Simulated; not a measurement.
## Ta2NS2 MXene monolayer: dipole of the cell against applied field, fitted and tested on a withheld row

System: Ta2NS2 MXene monolayer, 2 S, 2 Ta and 1 N in the cell. Cell as run: a = 3.284, b = 3.284, c = 23.457 Å, angles 90.0, 90.0, 120.0°, 5 atoms. From the study “Ta2NS2 MXene monolayer in a perpendicular field”.

Method: plane-wave DFT, PBE-D3(BJ), built-in PAW; response to a field along the normal, atoms held. The program's warnings: xc potential rough in thin density. There is no gap over 0.03 eV, with or without the field. The first relaxation ran with spin and lost its moment, and the later runs have none; other magnetic states were not tried. Spin-orbit coupling is left out, which matters for the bands of elements this heavy.

Computed values, one withheld:

```csv
applied field (V/Å),dipole of the cell (e·Å)
-0.05,-0.0189
0,0.0000
0.05,?
0.1,0.0378
0.2,0.0757
0.3,0.1136
```

Choose a law, fit it, and give the withheld dipole of the cell (applied field = 0.05 V/Å).

**Law.** In a weak field the induced dipole is proportional to the field, so the points should lie on a straight line whose intercept is the permanent dipole. In symbols, p = c0 + c1 F, with dipole of the cell in e·Å.

**Fit.** Least squares on 5 rows: the means are 0.11 for F and 0.04164 for the value; the sums about the means are Sxx = 0.082 and Sxy = 0.031043. So c1 = Sxy/Sxx = 0.378573 and c0 = 0.04164 − c1 × 0.11 = -3.0488e-6.

```csv
applied field (V/Å),computed,fit,computed − fit
-0.05,-0.0189,-0.01893,0.00003
0,0.0000,0.00000,0.00000
0.1,0.0378,0.03785,-0.00005
0.2,0.0757,0.07571,-0.00001
0.3,0.1136,0.11357,0.00003
```

The slope, 0.379 e Å²/V, is the response of the cell; times 14.40 eV Å it is a polarisability volume α of 5.45 Å³. Over the cell's area of 9.338 Å², 4πα/A = 7.34 Å, which in a slab model is d (1 − 1/ε).

**Prediction.** At applied field = 0.05 V/Å the law predicts 0.01893 e·Å. The computed value is 0.0189 e·Å, within one unit of its last digit of the prediction. The row lies between fitted rows, so this is an interpolation. The miss is of the size of the rounding of the printed values.

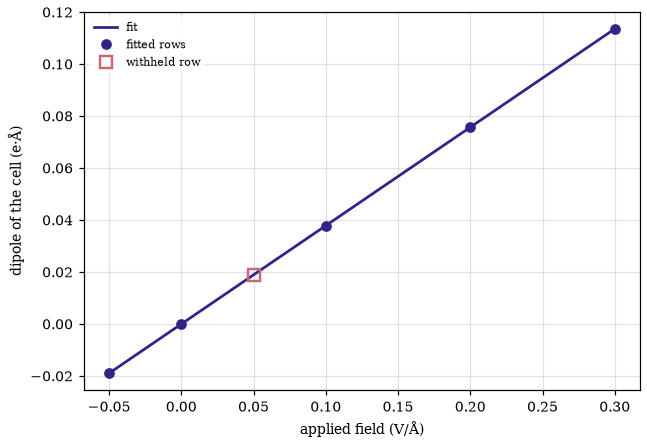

The rows, the fitted law and the withheld row.

Measured cost of this study's runs, whether or not they are used above (PBE-D3(BJ), Ta2S2N, 5 atoms, k-mesh 18×18×1, cutoff 420 eV), all on 4 threads of Intel Xeon Platinum 8488C (Sapphire Rapids), shared host:

| run | runs | wall time |
| --- | --- | --- |
| SCF, bands and DOS | 2 | 15 to 17 s each |
| SCF and bands | 4 | 5.3 to 6.5 s each |

[Logs are printed without paths, hosts, clocks, repeated set-up lines and the standing remarks that a program may print on its own settings, such as how far it seeks lower states.]

[Hosts, paths, dates, database ids (printed as entryN), source tags and the programs' standing remarks are cut or masked in the printed files.]

[Maps of the electrostatic potential energy from the program leave out the sawtooth potential of an applied field or a dipole correction, so their vacuum need not be flat; planar profiles and work functions include it.]
